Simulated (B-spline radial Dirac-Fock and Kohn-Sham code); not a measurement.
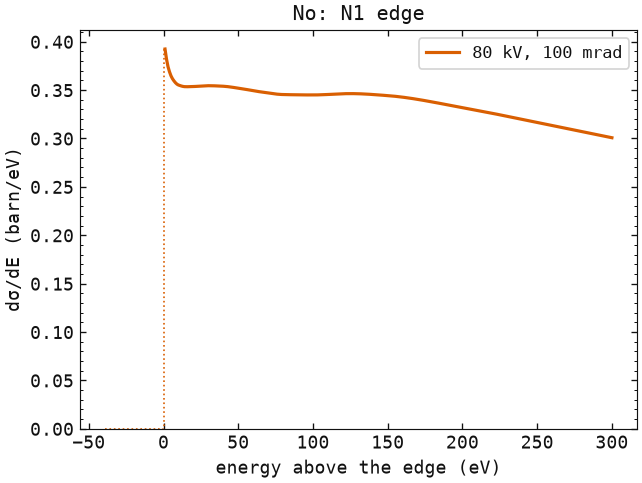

Energy-differential cross section of an inner-shell edge in electron energy loss, for the beam voltage and collection angle in the key. System: neutral No, N1 (4s) edge at 2070.2 eV (a computed orbital energy). Level of theory: the first Born approximation on oscillator strengths in a Dirac–Hartree–Slater potential with a Latter tail, continuum alone (no white lines or fine structure); calculated with a B-spline radial atomic code.

**What partial cross section goes with a 100 eV window at 80 kV, 100 mrad?**

35.2 barn.
